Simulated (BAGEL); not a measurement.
# CASPT2(3,2)/STO-3G (density fitting with svp-jkfit, 2 states averaged) run of BNH3S (SMILES N[B]S)

Aim: the energy change on altering one bond length of BNH3S at CASPT2(3,2)/STO-3G (density fitting with svp-jkfit, 2 states averaged), from 2 runs. 

Program for the calculation: BAGEL 1.2.2.

7 further runs of the same task are left out: 2 that didn't finish, 5 set aside as unsound or not needed.

### Step 1. Starting point

BNH3S: 6 atoms, total charge 0, spin state doublet. SMILES: `N[B]S`. The coordinates come from a PBE0-D4/def2-TZVP relaxation. This is a higher conformer, about 7 kJ/mol above the lowest found by a separate search.

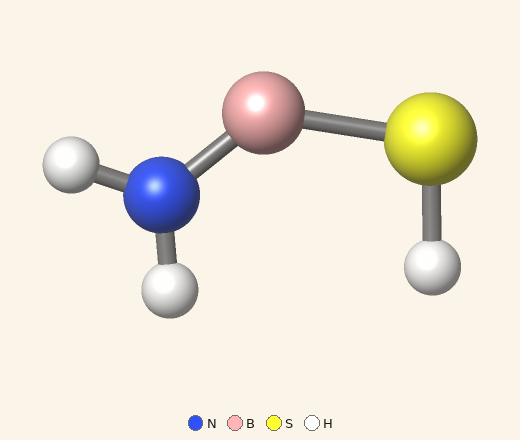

Viewed from a chosen angle; nitrogen blue, boron pink, sulfur yellow, hydrogen white.

### Step 2. The energy at CASPT2(3,2)/STO-3G (density fitting with svp-jkfit, 2 states averaged)

File job.json:

```json
{ "bagel" : [

{
  "title" : "molecule",
  "basis" : "sto-3g",
  "df_basis" : "svp-jkfit",
  "angstrom" : "false",
  "geometry" : [
    { "atom" : "N", "xyz" : [    -1.17389787,     0.15684727,    -1.42995576 ] },
    { "atom" : "B", "xyz" : [    -1.01742855,    -0.84187299,     0.97453176 ] },
    { "atom" : "S", "xyz" : [     1.47606508,    -0.89799785,     3.22991989 ] },
    { "atom" : "H", "xyz" : [    -2.74803973,     0.03023562,    -2.48612369 ] },
    { "atom" : "H", "xyz" : [     0.25605789,     1.07563211,    -2.29904080 ] },
    { "atom" : "H", "xyz" : [     3.28661168,     0.35621337,     1.92336325 ] }
  ]
},

{
  "title" : "hf",
  "charge" : 1
},

{
  "title" : "casscf",
  "nstate" : 2,
  "nact" : 2,
  "nclosed" : 14,
  "nspin" : 1,
  "maxiter" : 200,
  "natocc" : "true",
  "maxiter_micro" : 10
},

{
  "title" : "print",
  "file" : "orbitals.molden",
  "orbitals" : "true"
},

{
  "title" : "smith",
  "method" : "caspt2",
  "ms" : "true",
  "xms" : "true",
  "sssr" : "true",
  "shift" : 0.2,
  "block_diag_fock" : "true",
  "ncore" : 7
}

]}
```

Command:

```sh
$ BAGEL_NUM_THREADS=1 BAGEL job.json > job.out
```

The log of the run:

```text
* using 1 threads per process

  ===============================================================
  ===============================================================

  *** Geometry ***

  { "atom" : "N", "xyz" : [     -1.173898,      0.156847,     -1.429956 ] },
  { "atom" : "B", "xyz" : [     -1.017429,     -0.841873,      0.974532 ] },
  { "atom" : "S", "xyz" : [      1.476065,     -0.897998,      3.229920 ] },
  { "atom" : "H", "xyz" : [     -2.748040,      0.030236,     -2.486124 ] },
  { "atom" : "H", "xyz" : [      0.256058,      1.075632,     -2.299041 ] },
  { "atom" : "H", "xyz" : [      3.286612,      0.356213,      1.923363 ] },

  Number of auxiliary basis functions:      334

  Since a DF basis is specified, we compute 2- and 3-index integrals:
    o Being stored without compression. Storage requirement is 0.001 GB

  Number of basis functions:       22
  Number of electrons      :       31

    * METHOD: MOLECULE                             0.07

  *** RHF ***

  === Nuclear Repulsion ===
    81.7052129106

      * DIIS with orbital gradients will be used.

[... 6 lines left out ...]
    * SCF iteration converged.
[... 1 line left out ...]
    * Permanent dipole moment:
[... 22 lines left out ...]
    * Second-order optimization converged. *
[... 9 lines left out ...]
     * ci vector, state   0, <S^2> = 0.7500
[... 2 lines left out ...]
     * ci vector, state   1, <S^2> = 0.7500
[... 18 lines left out ...]
                         0                   1
     0       -0.4500968434       -0.0000000826
     1       -0.0000000826       -0.2208494473

  ++ Extended multi-state CASPT2 (XMS-CASPT2) rotation matrix ++

                         0                   1
     0       -1.0000000000        0.0000003605
     1       -0.0000003605       -1.0000000000

  ++ Reference energies in XMS basis ++

                         0                   1
     0     -472.9957969545        0.0000000885
     1        0.0000000885     -472.7502959593

    * Calculating and saving rdm4f

    * Zeroth order energy : state  0       -0.4500968434
    * Zeroth order energy : state  1       -0.2208494473

    * CASPT2 iteration is performed using redundant basis

      ---- iteration ----

        0    -0.10883732     0.00000000      0.00

        0    -0.11928547     0.00000000      0.00

      -------------------

    * CASPT2 energy : state  0     -473.1158659905
        w/o shift correction       -473.1046342711
        reference weight              0.9468274964

    * CASPT2 energy : state  1     -472.8823168431
        w/o shift correction       -472.8695814268
        reference weight              0.9401349502

    * MS-CASPT2 Heff
           -473.1158659905        0.0000000127
              0.0000000127     -472.8823168431

    * MS-CASPT2 rotation matrix
             -1.0000000000       -0.0000000544
              0.0000000544       -1.0000000000

    * XMS-CASPT2 rotation matrix
              1.0000000000       -0.0000003060
              0.0000003060        1.0000000000

    * MS-CASPT2 energy : state  0     -473.1158659905
    * MS-CASPT2 energy : state  1     -472.8823168431

    * METHOD: SMITH                                0.04

  ===============================================================
```

Run time: 0.59 s. Hardware: 1 thread of Arm Neoverse V1, shared host.

### Step 3. The distorted shape at the same level

File job.json:

```json
{ "bagel" : [

{
  "title" : "molecule",
  "basis" : "sto-3g",
  "df_basis" : "svp-jkfit",
  "angstrom" : "false",
  "geometry" : [
    { "atom" : "N", "xyz" : [    -1.35496954,     0.03141481,    -1.29928876 ] },
    { "atom" : "B", "xyz" : [    -1.19850021,    -0.96730545,     1.10519877 ] },
    { "atom" : "S", "xyz" : [     1.29499341,    -1.02343032,     3.36058689 ] },
    { "atom" : "H", "xyz" : [    -2.92911140,    -0.09519684,    -2.35545669 ] },
    { "atom" : "H", "xyz" : [     0.07498622,     0.95019965,    -2.16837380 ] },
    { "atom" : "H", "xyz" : [     3.28661168,     0.35621337,     1.92336325 ] }
  ]
},

{
  "title" : "hf",
  "charge" : 1
},

{
  "title" : "casscf",
  "nstate" : 2,
  "nact" : 2,
  "nclosed" : 14,
  "charge" : 0,
  "nspin" : 1,
  "maxiter" : 200,
  "natocc" : "true",
  "maxiter_micro" : 10
},

{
  "title" : "print",
  "file" : "orbitals.molden",
  "orbitals" : "true"
},

{
  "title" : "smith",
  "method" : "caspt2",
  "ms" : "true",
  "xms" : "true",
  "sssr" : "true",
  "shift" : 0.2,
  "block_diag_fock" : "true",
  "ncore" : 7
}

]}
```

Command:

```sh
$ BAGEL_NUM_THREADS=1 BAGEL job.json > job.out
```

The log of the run:

```text
* using 1 threads per process

  ===============================================================
  ===============================================================

  *** Geometry ***

  { "atom" : "N", "xyz" : [     -1.354970,      0.031415,     -1.299289 ] },
  { "atom" : "B", "xyz" : [     -1.198500,     -0.967305,      1.105199 ] },
  { "atom" : "S", "xyz" : [      1.294993,     -1.023430,      3.360587 ] },
  { "atom" : "H", "xyz" : [     -2.929111,     -0.095197,     -2.355457 ] },
  { "atom" : "H", "xyz" : [      0.074986,      0.950200,     -2.168374 ] },
  { "atom" : "H", "xyz" : [      3.286612,      0.356213,      1.923363 ] },

  Number of auxiliary basis functions:      334

  Since a DF basis is specified, we compute 2- and 3-index integrals:
    o Being stored without compression. Storage requirement is 0.001 GB

  Number of basis functions:       22
  Number of electrons      :       31

    * METHOD: MOLECULE                             0.07

  *** RHF ***

  === Nuclear Repulsion ===
    81.0778682083

      * DIIS with orbital gradients will be used.

[... 6 lines left out ...]
    * SCF iteration converged.
[... 1 line left out ...]
    * Permanent dipole moment:
[... 22 lines left out ...]
    * Second-order optimization converged. *
[... 9 lines left out ...]
     * ci vector, state   0, <S^2> = 0.7500
[... 2 lines left out ...]
     * ci vector, state   1, <S^2> = 0.7500
[... 18 lines left out ...]
                         0                   1
     0       -0.4473994713        0.0000000664
     1        0.0000000664       -0.2277402357

  ++ Extended multi-state CASPT2 (XMS-CASPT2) rotation matrix ++

                         0                   1
     0       -1.0000000000       -0.0000003024
     1        0.0000003024       -1.0000000000

  ++ Reference energies in XMS basis ++

                         0                   1
     0     -472.9800592776       -0.0000000697
     1       -0.0000000697     -472.7494293524

    * Calculating and saving rdm4f

    * Zeroth order energy : state  0       -0.4473994713
    * Zeroth order energy : state  1       -0.2277402357

    * CASPT2 iteration is performed using redundant basis

      ---- iteration ----

        0    -0.11674006     0.00000000      0.00

        0    -0.12590389     0.00000000      0.00

      -------------------

    * CASPT2 energy : state  0     -473.1099362174
        w/o shift correction       -473.0967993382
        reference weight              0.9383641194

    * CASPT2 energy : state  1     -472.8895455324
        w/o shift correction       -472.8753332466
        reference weight              0.9336532646

    * MS-CASPT2 Heff
           -473.1099362174        0.0000000090
              0.0000000090     -472.8895455324

    * MS-CASPT2 rotation matrix
             -1.0000000000       -0.0000000407
              0.0000000407       -1.0000000000

    * XMS-CASPT2 rotation matrix
              1.0000000000        0.0000003431
             -0.0000003431        1.0000000000

    * MS-CASPT2 energy : state  0     -473.1099362174
    * MS-CASPT2 energy : state  1     -472.8895455324

    * METHOD: SMITH                                0.03

  ===============================================================
```

It took 0.53 s on 1 thread of Arm Neoverse V1, shared host.

### Step 4. What came out

Level: CASPT2(3,2)/STO-3G (density fitting with svp-jkfit, 2 states averaged), 7 core orbitals frozen.

| quantity | value |
| --- | --- |
| first shape: energy of the lowest of 2 roots | -473.11587 Eh |
| first shape: lowest excitation energy within this active space | 6.36 eV |
| distorted shape: energy of the lowest of 2 roots | -473.10994 Eh |
| distorted shape: lowest excitation energy within this active space | 6.00 eV |
| energy change with the S3–H6 bond stretched from 1.355 to 1.491 Å | 0.161 eV |

With the S3–H6 bond stretched from 1.355 to 1.491 Å the energy rises by 0.16 eV (15.6 kJ/mol). The first shape isn't relaxed at this level, so the change isn't measured from a minimum. The minimal basis adds a large error of its own. The orbitals (first shape) are averaged over several states, so each root lies above its own optimum (it can stand above Hartree-Fock), and forces and dipoles share that bias. Excitation energies in a minimal basis are rough. The orbitals (distorted shape) are averaged over several states, so each root lies above its own optimum (it can stand above Hartree-Fock), and forces and dipoles share that bias.
